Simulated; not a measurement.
# HfO2: what the fields show

```cif
data_structure
_symmetry_space_group_name_H-M 'P 1'
_symmetry_Int_Tables_number 1
_cell_length_a 7.2000
_cell_length_b 7.2000
_cell_length_c 9.7500
_cell_angle_alpha 90.000
_cell_angle_beta 90.000
_cell_angle_gamma 120.000
_cell_volume 437.72
loop_
_atom_site_label
_atom_site_type_symbol
_atom_site_fract_x
_atom_site_fract_y
_atom_site_fract_z
_atom_site_occupancy
Hf1 Hf 0.00000 0.00000 0.00710 1
Hf2 Hf 0.66667 0.33333 0.34044 1
Hf3 Hf 0.33333 0.66667 0.67377 1
Hf4 Hf 0.01003 0.50501 0.04873 1
Hf5 Hf 0.67669 0.83835 0.38206 1
Hf6 Hf 0.34336 0.17168 0.71539 1
Hf7 Hf 0.49499 0.50501 0.04873 1
Hf8 Hf 0.16165 0.83835 0.38206 1
Hf9 Hf 0.82832 0.17168 0.71539 1
Hf10 Hf 0.49499 0.98997 0.04873 1
Hf11 Hf 0.16165 0.32331 0.38206 1
Hf12 Hf 0.82832 0.65664 0.71539 1
O1 O 0.00000 0.00000 0.31836 1
O2 O 0.66667 0.33333 0.65170 1
O3 O 0.33333 0.66667 0.98503 1
O4 O 0.14969 0.29938 0.08957 1
O5 O 0.81636 0.63272 0.42291 1
O6 O 0.48302 0.96605 0.75624 1
O7 O 0.14969 0.85031 0.08957 1
O8 O 0.81636 0.18364 0.42291 1
O9 O 0.48302 0.51698 0.75624 1
O10 O 0.04598 0.52299 0.26408 1
O11 O 0.71265 0.85632 0.59741 1
O12 O 0.37931 0.18966 0.93075 1
O13 O 0.70062 0.85031 0.08957 1
O14 O 0.36728 0.18364 0.42291 1
O15 O 0.03395 0.51698 0.75624 1
O16 O 0.47701 0.52299 0.26408 1
O17 O 0.14368 0.85632 0.59741 1
O18 O 0.81034 0.18966 0.93075 1
O19 O 0.47701 0.95402 0.26408 1
O20 O 0.14368 0.28735 0.59741 1
O21 O 0.81034 0.62069 0.93075 1
O22 O 0.66667 0.33333 0.13226 1
O23 O 0.33333 0.66667 0.46559 1
O24 O 0.00000 0.00000 0.79892 1
```

Space group R3m; a generated structure, not necessarily the stable one; computed pressure about −16 GPa in this cell.

Method: DFT PBEsol, scalar-relativistic, plane waves, PAW.

In a PAW calculation such maps are meaningful between the atoms, not at the nuclei.

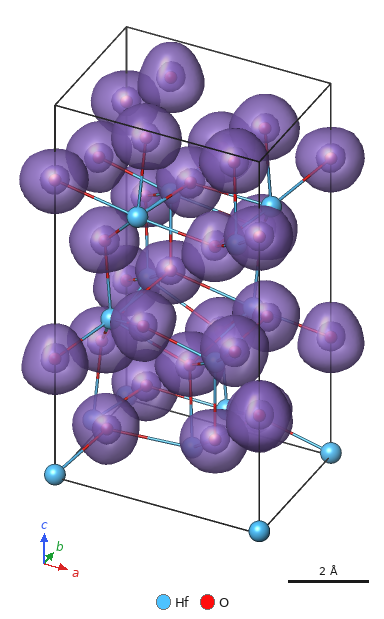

Figure 1. Isosurface of the electron localisation function at 0.7 (purple), seen at an oblique angle. Only the valence region is drawn (cores and ρ < 0.01 e/Å³ removed). Sticks mark near contacts.

Q: Where are the electrons localised?

A: The ELF exceeds this value in 24 regions wrapped around O (the valence shell of each), counted in one cell of 36 atoms. Regions shared between cells count once. Along the contacts the grid gives the following. Hf–O (2.03 Å): the ELF peaks at about 0.85 in the valence shell of O, 0.6 Å from its nucleus, and drops to about 0.20 between the two atoms (no localised pair shows between them). Hf–O (2.11 Å): the ELF peaks at about 0.85 in the valence shell of O, 0.6 Å from its nucleus, and drops to about 0.20 between the two atoms: no shared electron pair shows on this line.

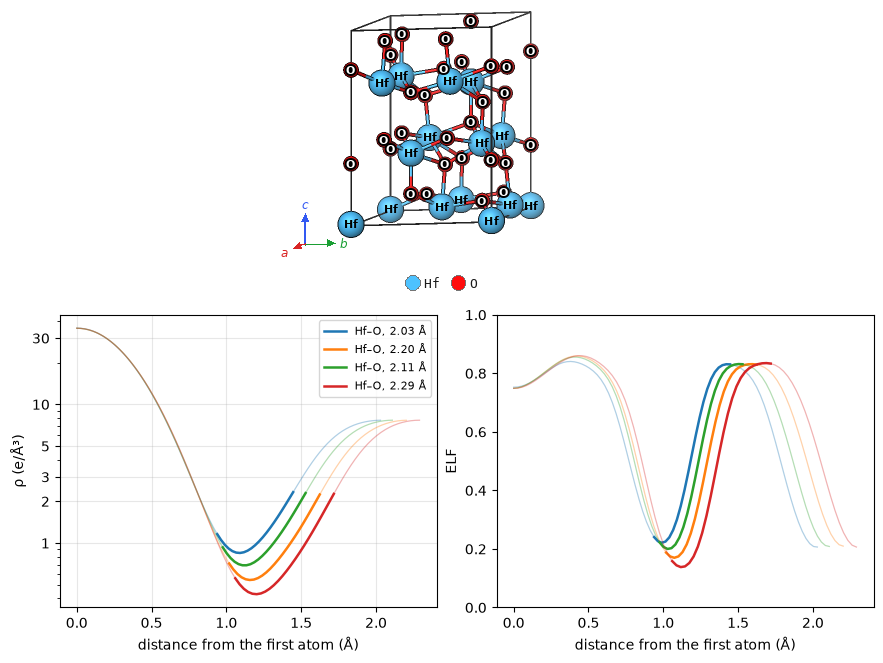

Figure 2. Valence charge density (pseudo) and electron localisation function along straight lines between neighbouring atoms. Thin, pale parts lie inside the atomic spheres. The structure is drawn too.

Q: Compare the contacts.

A: Hf–O (2.03 Å): ρ at the midpoint is about 0.91 e/Å³; the ELF peaks at about 0.85 in the valence shell of O, 0.6 Å from its nucleus, and drops to about 0.20 between the two atoms; no localised pair shows between them.
Hf–O (2.20 Å): ρ at the midpoint is about 0.57 e/Å³; the ELF peaks at about 0.85 in the valence shell of O, 0.6 Å from its nucleus, and drops to about 0.15 between the two atoms (no localised pair shows between them).
Hf–O (2.11 Å): the density is about 0.73 e/Å³ at the midpoint; the ELF peaks at about 0.85 in the valence shell of O, 0.6 Å from its nucleus, and drops to about 0.20 between the two atoms; no shared electron pair shows on this line.
Hf–O (2.29 Å): ρ at the midpoint is about 0.44 e/Å³; the ELF peaks at about 0.85 in the valence shell of O, 0.6 Å from its nucleus, and drops to about 0.15 between the two atoms (no localised pair shows between them).

Q: Does the calculation give a band gap?

A: It is gapped, with a Kohn–Sham gap of 4.4 eV on the k-point mesh (the band edges may lie off the mesh, which would make the gap smaller).

The PBEsol relaxation behind this (12 atoms in its input) took 79 s of wall time on 4 threads of Intel Xeon Platinum 8175M (Skylake/Cascade Lake), with a peak memory of 1.1 GiB. Command: `dft run input.yaml --threads 4 --pin off --max-ram 8192MiB --backend cpu --events-out ev --progress --plain --runs-dir out`. The host was shared, and the program was a development build.
